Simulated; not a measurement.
Geometry relaxation, with input and output: C$_{7}$H$_{18}$O$_{4}$Ti (charge +1) (part 2 of 3)

The same run, continued: C$_{7}$H$_{18}$O$_{4}$Ti (Ti(OtBu)(OMe)3), charge +1, multiplicity 2; UKS PBE-D4/def2-SVP. The geometry: PBE-D4/def2-SVP start.

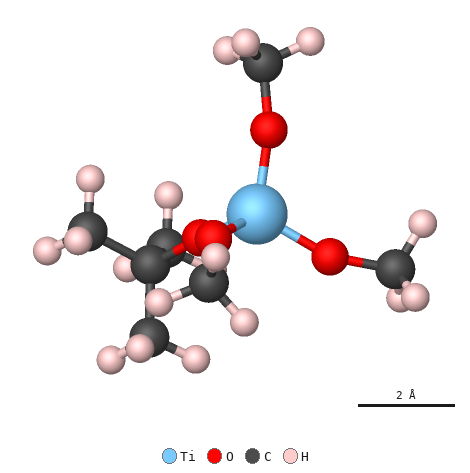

The geometry at step 10 of the log (ball-and-stick view, seen at a tilt).

### Trajectory as extended XYZ (Å, eV, eV/Å), 16 of the 36 frames kept, from step=1 to step=36
```
30
Properties=species:S:1:pos:R:3:forces:R:3 step=1 energy=-38814.88820
Ti   -0.4431    0.3827   -0.9269   -0.3971   0.0119   0.0448
O    -0.3841   -0.2389    0.7653    0.5812   0.2172   0.0769
C     0.5555   -0.7441    1.7143   -0.1327  -1.0455   0.0052
C     1.7844    0.1801    1.7339    0.1117   0.5938  -0.0888
C    -0.1460   -0.7594    3.0800   -0.2337   0.2581   0.2963
C     0.9532   -2.1643    1.2821   -0.0543   0.0900  -0.0132
H     2.5451   -0.1768    2.4576   -0.1555  -0.0979   0.0081
H     2.2470    0.2179    0.7267   -0.0134  -0.0536  -0.0046
H     1.4879    1.2093    2.0218    0.0443  -0.0094   0.0293
H    -0.4588    0.2659    3.3615    0.0084  -0.0249   0.0451
H     0.5266   -1.1511    3.8697    0.0465   0.0226  -0.1231
H    -1.0513   -1.3970    3.0385    0.0443  -0.0070  -0.0403
H     1.4244   -2.1352    0.2789    0.0381  -0.0424  -0.0185
H     0.0571   -2.8142    1.2279    0.0219  -0.0151   0.0043
H     1.6724   -2.6157    1.9951   -0.0411   0.0564  -0.0369
O     1.1032   -0.0274   -1.7706    0.2131  -0.0110  -0.0894
C     1.6267   -0.8070   -2.8050   -0.1980  -0.4180  -0.1573
H     0.8284   -1.3621   -3.3516    0.0091   0.1167   0.0366
H     2.3513   -1.5555   -2.4084    0.0876   0.1618   0.0647
H     2.1706   -0.1728   -3.5426    0.0609   0.1127   0.0888
O    -0.6621    2.1711   -0.8690    0.0901  -0.0572   0.0975
C    -0.8532    3.2263    0.0251   -0.3950   0.2618   0.0670
H    -0.9803    2.8638    1.0726    0.1484  -0.0744  -0.0241
H    -1.7607    3.8135   -0.2454    0.1005  -0.0552  -0.0938
H     0.0146    3.9256    0.0067    0.0945  -0.0671  -0.0371
O    -1.8269   -0.3590   -1.8142   -0.0357   0.1435  -0.1454
C    -2.9516   -0.0138   -2.5676   -0.0966   0.2263  -0.3438
H    -3.8797   -0.4186   -2.1020    0.0164  -0.0881   0.0816
H    -2.8834   -0.4352   -3.5969    0.0304  -0.1461   0.1223
H    -3.0671    1.0920   -2.6577    0.0054  -0.0598   0.1476
30
Properties=species:S:1:pos:R:3:forces:R:3 step=3 energy=-38815.00001
Ti   -0.4739    0.4119   -0.9457   -0.1545   0.1182  -0.0747
O    -0.2988   -0.2217    0.7449    0.2245  -0.1226   0.0394
C     0.5664   -0.8058    1.7195   -0.1766   0.2022  -0.1179
C     1.8007    0.1400    1.7890    0.0968  -0.0961   0.0856
C    -0.1756   -0.7781    3.0757    0.0025  -0.0128  -0.0391
C     0.9515   -2.2159    1.2841   -0.0116   0.0252  -0.0250
H     2.4983   -0.2585    2.5535    0.0062   0.0311  -0.0297
H     2.3085    0.1639    0.8034   -0.0300   0.0046   0.0340
H     1.5031    1.1650    2.0822   -0.0124  -0.0130  -0.0159
H    -0.4644    0.2541    3.3508   -0.0036  -0.0075  -0.0101
H     0.4970   -1.1804    3.8573   -0.0091  -0.0073   0.0168
H    -1.0849   -1.4072    3.0204   -0.0008   0.0028  -0.0002
H     1.4648   -2.1915    0.3004   -0.0212  -0.0075   0.0221
H     0.0524   -2.8579    1.1988    0.0083  -0.0070  -0.0056
H     1.6386   -2.6749    2.0205   -0.0035  -0.0113   0.0036
O     1.0868    0.0204   -1.7893   -0.0341  -0.0547   0.0184
C     1.6566   -0.7485   -2.8089    0.0930   0.0837   0.0129
H     0.8977   -1.3442   -3.3609    0.0403  -0.0113   0.0234
H     2.4456   -1.4127   -2.3810   -0.0715   0.0106  -0.0345
H     2.1840   -0.0664   -3.5194   -0.0237  -0.0360  -0.0089
O    -0.6643    2.1985   -0.8911   -0.0198  -0.2518   0.0683
C    -0.8175    3.3092   -0.0521    0.1795   0.0613   0.0495
H    -0.8806    2.9976    1.0177   -0.0419   0.0450  -0.0845
H    -1.7153    3.8926   -0.3444   -0.0174   0.0039   0.0151
H     0.0757    3.9741   -0.1549   -0.0863  -0.0267  -0.0145
O    -1.8557   -0.3127   -1.8530    0.0558   0.2087   0.0335
C    -3.0459   -0.0502   -2.5457   -0.1367  -0.1521   0.1418
H    -3.8945   -0.5708   -2.0277    0.1265   0.0925  -0.0751
H    -2.9835   -0.4715   -3.5723   -0.0107   0.0518  -0.0079
H    -3.2728    1.0417   -2.5718    0.0320  -0.1238  -0.0206
30
Properties=species:S:1:pos:R:3:forces:R:3 step=6 energy=-38815.07408
Ti   -0.4567    0.5225   -0.9676   -0.0465  -0.0326  -0.0006
O    -0.1259   -0.1699    0.6801    0.1243  -0.0863   0.0787
C     0.5894   -0.8482    1.6989    0.0287   0.2335  -0.0993
C     1.8916   -0.0274    1.9462   -0.0751  -0.1562  -0.0189
C    -0.2943   -0.7941    2.9775   -0.0638  -0.1132   0.0325
C     0.8719   -2.2793    1.2501    0.0164  -0.1103   0.0672
H     2.4841   -0.5145    2.7500   -0.0688   0.0476  -0.0861
H     2.4876   -0.0024    1.0110   -0.0105  -0.0011   0.0478
H     1.6530    1.0092    2.2530   -0.0003  -0.0235   0.0007
H    -0.5262    0.2519    3.2548    0.0150  -0.0170  -0.0126
H     0.2627   -1.2751    3.8092   -0.0519   0.0430  -0.0804
H    -1.2413   -1.3464    2.8033    0.0890   0.0553   0.0197
H     1.4713   -2.2804    0.3153   -0.0290   0.0114   0.0499
H    -0.0723   -2.8348    1.0635    0.0823   0.0676   0.0196
H     1.4447   -2.8231    2.0308   -0.0581   0.0380  -0.0838
O     1.1050    0.1736   -1.8508    0.0701  -0.0593  -0.0855
C     1.7363   -0.5605   -2.8557   -0.0305  -0.0213   0.0613
H     1.0440   -1.2666   -3.3671    0.0555   0.0541   0.0312
H     2.6012   -1.1209   -2.4203   -0.0660   0.0551  -0.0391
H     2.1773    0.1459   -3.6014   -0.0126  -0.0254   0.0191
O    -0.6820    2.2819   -0.8789   -0.0055   0.2958   0.2609
C    -0.7337    3.5249   -0.2108    0.1685  -0.1157  -0.0777
H    -0.6612    3.3844    0.8972   -0.0057   0.0271  -0.2431
H    -1.6795    4.0486   -0.4678    0.0347  -0.0081   0.0192
H     0.1241    4.1660   -0.5466   -0.1993  -0.1692   0.0753
O    -1.8406   -0.2545   -1.7795   -0.4479   0.0329  -0.1522
C    -3.1429   -0.2661   -2.3417    0.1540   0.0192   0.3554
H    -3.8081   -0.9312   -1.7245    0.2211   0.2083  -0.1832
H    -3.0996   -0.6780   -3.3715    0.0045  -0.0069   0.0064
H    -3.5796    0.7644   -2.3569    0.1075  -0.2430   0.0176
30
Properties=species:S:1:pos:R:3:forces:R:3 step=8 energy=-38815.10579
Ti   -0.4344    0.5901   -0.9513   -0.0341   0.0125  -0.0469
O    -0.0303   -0.1545    0.6525    0.0959  -0.0260   0.0752
C     0.6043   -0.8740    1.6880   -0.0735   0.0855  -0.0354
C     1.9199   -0.1383    2.0275    0.0868  -0.0674  -0.0543
C    -0.3566   -0.7945    2.9162   -0.0933  -0.1275   0.0345
C     0.8163   -2.3202    1.2327    0.0198  -0.0637   0.0901
H     2.4429   -0.6686    2.8506   -0.0481   0.0370  -0.0657
H     2.5739   -0.1270    1.1303   -0.0229   0.0039   0.0669
H     1.7285    0.9064    2.3437   -0.0172  -0.0514  -0.0150
H    -0.5384    0.2587    3.2061    0.0179  -0.0424  -0.0220
H     0.1223   -1.3307    3.7637   -0.0483   0.0589  -0.0954
H    -1.3220   -1.2839    2.6695    0.0971   0.0571   0.0416
H     1.4692   -2.3472    0.3348   -0.0318   0.0108   0.0551
H    -0.1500   -2.8084    0.9809    0.0986   0.0736   0.0369
H     1.3051   -2.9084    2.0384   -0.0515   0.0417  -0.0984
O     1.1149    0.2780   -1.8859   -0.0185   0.0232   0.0183
C     1.7392   -0.4468   -2.8925    0.0447  -0.0586  -0.0473
H     1.0711   -1.2067   -3.3568    0.0493   0.0518   0.0313
H     2.6587   -0.9376   -2.4846   -0.0718   0.0385  -0.0356
H     2.1087    0.2609   -3.6779   -0.0215  -0.0381   0.0397
O    -0.6962    2.3417   -0.8255    0.0349   0.2683   0.1963
C    -0.7054    3.6527   -0.3062    0.1843  -0.1231   0.0302
H    -0.5229    3.6401    0.8012   -0.0528  -0.0008  -0.3318
H    -1.6802    4.1393   -0.5260    0.0457  -0.0133   0.0171
H     0.1097    4.2541   -0.7900   -0.1995  -0.1627   0.1123
O    -1.8085   -0.2323   -1.7090   -0.3131  -0.0129  -0.1091
C    -3.1209   -0.3942   -2.2103    0.1591   0.0551   0.1955
H    -3.6772   -1.1160   -1.5626    0.0811   0.1128  -0.0953
H    -3.0763   -0.8123   -3.2378   -0.0009   0.0024   0.0042
H    -3.6653    0.5798   -2.2198    0.0836  -0.1455   0.0071
30
Properties=species:S:1:pos:R:3:forces:R:3 step=10 energy=-38815.12383
Ti   -0.4254    0.6195   -0.9308   -0.0076  -0.0073  -0.0480
O     0.0282   -0.1566    0.6486    0.0489  -0.0573   0.0335
C     0.6176   -0.8933    1.6941   -0.0293   0.0388   0.0063
C     1.9414   -0.2008    2.0720    0.0171  -0.0479   0.0123
C    -0.3846   -0.8004    2.8894   -0.0348   0.0053   0.0468
C     0.7991   -2.3476    1.2539    0.0119  -0.0207  -0.0596
H     2.4178   -0.7455    2.9113    0.0005   0.0230  -0.0208
H     2.6277   -0.2088    1.2011   -0.0157  -0.0042   0.0198
H     1.7700    0.8482    2.3816   -0.0049  -0.0102  -0.0016
H    -0.5391    0.2553    3.1815   -0.0074  -0.0126   0.0059
H     0.0523   -1.3580    3.7426   -0.0144   0.0227  -0.0328
H    -1.3547   -1.2556    2.6098    0.0376   0.0156   0.0063
H     1.4821   -2.3916    0.3806   -0.0205  -0.0232   0.0158
H    -0.1726   -2.7986    0.9672    0.0399   0.0145   0.0051
H     1.2379   -2.9553    2.0705   -0.0183   0.0507  -0.0242
O     1.1080    0.3411   -1.9014   -0.0200   0.0170   0.0204
C     1.7164   -0.3820   -2.9182    0.0631  -0.0190  -0.0626
H     1.0589   -1.1725   -3.3415    0.0200   0.0270   0.0141
H     2.6688   -0.8303   -2.5403   -0.0552   0.0249  -0.0201
H     2.0285    0.3222   -3.7319   -0.0228  -0.0401   0.0499
O    -0.6972    2.3633   -0.7671    0.0287   0.0909   0.0785
C    -0.6990    3.7052   -0.3608    0.1598   0.0221   0.0488
H    -0.4238    3.7868    0.7212   -0.0669  -0.0076  -0.2296
H    -1.6999    4.1560   -0.5341    0.0371  -0.0009   0.0124
H     0.0582    4.2778   -0.9563   -0.1505  -0.1043   0.1097
O    -1.7947   -0.2074   -1.6834   -0.0105   0.0062   0.0196
C    -3.0918   -0.4374   -2.1682   -0.0286   0.0191   0.0304
H    -3.6013   -1.1911   -1.5252    0.0145   0.0286  -0.0281
H    -3.0390   -0.8433   -3.2006   -0.0035  -0.0006  -0.0056
H    -3.6899    0.5009   -2.1656    0.0317  -0.0505  -0.0026
30
Properties=species:S:1:pos:R:3:forces:R:3 step=13 energy=-38815.13417
Ti   -0.3832    0.6486   -0.8969   -0.0350  -0.0199  -0.0353
O     0.1247   -0.1671    0.6550    0.0027   0.0057   0.0007
C     0.6406   -0.9247    1.7156    0.0334   0.0158   0.0257
C     1.9756   -0.2970    2.1598   -0.0498  -0.0390  -0.0096
C    -0.4156   -0.7943    2.8684    0.0204   0.0302  -0.0107
C     0.7725   -2.3879    1.2800    0.0280   0.0185  -0.0110
H     2.3895   -0.8571    3.0209   -0.0065   0.0035  -0.0086
H     2.7014   -0.3393    1.3235   -0.0006   0.0005   0.0023
H     1.8380    0.7600    2.4577   -0.0005   0.0015   0.0011
H    -0.5421    0.2663    3.1534   -0.0026   0.0089   0.0050
H    -0.0338   -1.3672    3.7353    0.0060  -0.0135   0.0153
H    -1.3856   -1.2135    2.5442   -0.0168  -0.0090  -0.0088
H     1.4875   -2.4651    0.4367    0.0054  -0.0045  -0.0077
H    -0.2028   -2.7980    0.9553   -0.0227  -0.0006  -0.0056
H     1.1512   -3.0052    2.1164    0.0054  -0.0122   0.0154
O     1.1109    0.4113   -1.9314    0.0061  -0.0283  -0.0198
C     1.6786   -0.2948   -2.9872   -0.0333   0.0398   0.0337
H     1.0157   -1.0970   -3.3734   -0.0132  -0.0164  -0.0095
H     2.6574   -0.7208   -2.6652    0.0232  -0.0085   0.0057
H     1.9225    0.4183   -3.8120    0.0067   0.0101  -0.0081
O    -0.6594    2.3847   -0.6784    0.0277   0.0057   0.0078
C    -0.7150    3.7604   -0.4388   -0.0249   0.0692   0.0038
H    -0.3505    3.9920    0.5876   -0.0199  -0.0190  -0.0496
H    -1.7546    4.1358   -0.5626    0.0454  -0.0240   0.0102
H    -0.0596    4.2960   -1.1654   -0.0231  -0.0329   0.0297
O    -1.7588   -0.1747   -1.6299    0.0289   0.0083   0.0308
C    -3.0412   -0.4744   -2.1179    0.0127  -0.0055  -0.0373
H    -3.5150   -1.2494   -1.4772    0.0011  -0.0104   0.0110
H    -2.9652   -0.8767   -3.1511    0.0040   0.0070   0.0211
H    -3.6836    0.4308   -2.1224   -0.0084   0.0192   0.0023
30
Properties=species:S:1:pos:R:3:forces:R:3 step=15 energy=-38815.13682
Ti   -0.3327    0.6578   -0.8793    0.0021  -0.0107   0.0114
O     0.2026   -0.1617    0.6674    0.0029   0.0249  -0.0029
C     0.6626   -0.9388    1.7368   -0.0062   0.0158   0.0237
C     2.0024   -0.3630    2.2270   -0.0272  -0.0438  -0.0035
C    -0.4290   -0.7765    2.8582    0.0109  -0.0129  -0.0009
C     0.7500   -2.4070    1.2989    0.0090  -0.0231   0.0115
H     2.3659   -0.9409    3.0994   -0.0005   0.0175  -0.0181
H     2.7561   -0.4289    1.4163   -0.0199  -0.0030   0.0170
H     1.8955    0.6985    2.5242   -0.0051  -0.0199  -0.0034
H    -0.5268    0.2881    3.1420    0.0011  -0.0151   0.0018
H    -0.0921   -1.3667    3.7345   -0.0125   0.0205  -0.0303
H    -1.4034   -1.1626    2.5016    0.0397   0.0134   0.0058
H     1.4856   -2.5074    0.4752   -0.0076  -0.0027   0.0120
H    -0.2321   -2.7799    0.9444    0.0320   0.0265   0.0152
H     1.0817   -3.0404    2.1454   -0.0111   0.0196  -0.0287
O     1.1265    0.4248   -1.9605    0.0177  -0.0255  -0.0233
C     1.6564   -0.2489   -3.0552   -0.0074  -0.0045   0.0180
H     0.9733   -1.0295   -3.4537    0.0046   0.0101   0.0088
H     2.6377   -0.7009   -2.7738   -0.0103   0.0056  -0.0013
H     1.8921    0.4900   -3.8594    0.0051   0.0090  -0.0067
O    -0.6032    2.3933   -0.6482   -0.0013   0.1363   0.0031
C    -0.7582    3.7769   -0.4888   -0.0498  -0.0780  -0.0139
H    -0.3668    4.0941    0.5033   -0.0212  -0.0076  -0.0303
H    -1.8295    4.0631   -0.5845    0.0808  -0.0210   0.0178
H    -0.1770    4.3128   -1.2750   -0.0111  -0.0287   0.0230
O    -1.7202   -0.1577   -1.5819   -0.0390  -0.0083  -0.0194
C    -2.9968   -0.4767   -2.0785    0.0216   0.0056   0.0233
H    -3.4667   -1.2502   -1.4332    0.0014   0.0022  -0.0034
H    -2.9071   -0.8849   -3.1070    0.0007  -0.0020  -0.0058
H    -3.6468    0.4234   -2.0958    0.0006   0.0001  -0.0006
30
Properties=species:S:1:pos:R:3:forces:R:3 step=17 energy=-38815.13882
Ti   -0.3162    0.6560   -0.8797   -0.0148  -0.0211  -0.0093
O     0.2310   -0.1404    0.6741    0.0129   0.0004   0.0085
C     0.6698   -0.9339    1.7417    0.0019   0.0134   0.0186
C     2.0132   -0.3873    2.2464    0.0036  -0.0072  -0.0094
C    -0.4260   -0.7609    2.8547    0.0002  -0.0148  -0.0132
C     0.7372   -2.4005    1.2947   -0.0103   0.0115  -0.0009
H     2.3613   -0.9763    3.1168   -0.0013   0.0015  -0.0035
H     2.7710   -0.4606    1.4412    0.0057  -0.0001   0.0019
H     1.9231    0.6734    2.5501   -0.0021  -0.0017   0.0004
H    -0.5068    0.3016    3.1502    0.0021  -0.0017  -0.0035
H    -0.1092   -1.3666    3.7264   -0.0026   0.0015   0.0003
H    -1.4023   -1.1248    2.4840   -0.0061   0.0037   0.0075
H     1.4802   -2.5097    0.4794   -0.0036   0.0018   0.0012
H    -0.2477   -2.7496    0.9282    0.0027  -0.0064  -0.0034
H     1.0468   -3.0446    2.1403   -0.0028   0.0015  -0.0024
O     1.1381    0.4186   -1.9688   -0.0092   0.0036   0.0003
C     1.6629   -0.2424   -3.0725    0.0052   0.0095   0.0030
H     0.9715   -1.0083   -3.4842    0.0064   0.0024  -0.0040
H     2.6375   -0.7113   -2.7946   -0.0086   0.0026  -0.0063
H     1.9124    0.5073   -3.8637   -0.0031  -0.0132   0.0098
O    -0.5945    2.3912   -0.6509    0.0058   0.0227  -0.0096
C    -0.7842    3.7673   -0.5009    0.0259   0.0055   0.0158
H    -0.3962    4.1030    0.4867   -0.0103  -0.0085  -0.0305
H    -1.8603    4.0274   -0.5903    0.0080   0.0007  -0.0088
H    -0.2173    4.3099   -1.2932   -0.0249  -0.0065   0.0258
O    -1.7102   -0.1583   -1.5709    0.0334   0.0065   0.0151
C    -2.9885   -0.4752   -2.0617   -0.0033  -0.0052  -0.0044
H    -3.4573   -1.2476   -1.4146   -0.0038   0.0030  -0.0024
H    -2.9029   -0.8839   -3.0908   -0.0065   0.0015   0.0032
H    -3.6364    0.4266   -2.0778   -0.0005  -0.0071   0.0002
30
Properties=species:S:1:pos:R:3:forces:R:3 step=20 energy=-38815.08173 accepted=F
Ti   -0.2663    0.6523   -0.8629    0.2129   0.5474   0.0994
O     0.3095   -0.0691    0.7206   -0.1110   0.3561  -0.3084
C     0.6779   -0.9305    1.7509   -0.2024   0.2585  -0.0952
C     2.0211   -0.4458    2.3060    0.3191  -0.3107  -0.2240
C    -0.4096   -0.7050    2.8593   -0.3044  -0.4267  -0.0453
C     0.6654   -2.3688    1.2065    0.1869  -0.0116   0.6108
H     2.3281   -1.0684    3.1648    0.0482  -0.0814   0.0488
H     2.7727   -0.5471    1.4954    0.1003   0.0916   0.1392
H     1.9777    0.6075    2.6389   -0.0638   0.0247  -0.0710
H    -0.4661    0.3489    3.1837    0.1071   0.0593  -0.0928
H    -0.1496   -1.3390    3.7298    0.0327  -0.0243  -0.0116
H    -1.3878   -1.0242    2.4528   -0.0730   0.0364   0.0878
H     1.4157   -2.4989    0.4012    0.0263   0.1064   0.0396
H    -0.3257   -2.6703    0.8177   -0.0628   0.1191   0.0364
H     0.9302   -3.0385    2.0477    0.0032  -0.2051  -0.1042
O     1.1493    0.4327   -1.9868    0.1187  -0.0081   0.0737
C     1.6657   -0.2100   -3.1012   -0.1343  -0.2048   0.0094
H     0.9630   -0.9610   -3.5211    0.0140  -0.0151  -0.0180
H     2.6311   -0.6990   -2.8383    0.0748  -0.0310   0.0464
H     1.9197    0.5402   -3.8776    0.0524   0.1834  -0.1601
O    -0.5417    2.4137   -0.7089   -0.0016  -0.4087   0.0967
C    -0.8142    3.7732   -0.5380   -0.3408  -0.4377  -0.1349
H    -0.4689    4.1039    0.4562    0.1676   0.1623   0.1907
H    -1.9098    3.9481   -0.6271    0.0958   0.1255  -0.0637
H    -0.2753    4.3324   -1.3275    0.0427   0.2655  -0.0575
O    -1.6431   -0.1982   -1.5064   -0.5634  -0.2089  -0.1675
C    -2.9350   -0.5256   -1.9875    0.2030   0.0694   0.1211
H    -3.3961   -1.2919   -1.3294    0.0191  -0.0030   0.0071
H    -2.8549   -0.9372   -3.0122    0.0163  -0.0415  -0.0688
H    -3.5828    0.3753   -2.0064    0.0166   0.0129   0.0157
```

The PBE-D4/def2-SVP relaxation behind this (30 atoms in its input) needed 5.1 min of wall time on 4 threads of Arm Neoverse V2. The command was `dft run in.yaml --threads 4 --pin off --events-out ev --progress --plain --max-ram 6963MiB`. The host was shared with other jobs. The program was a development build.
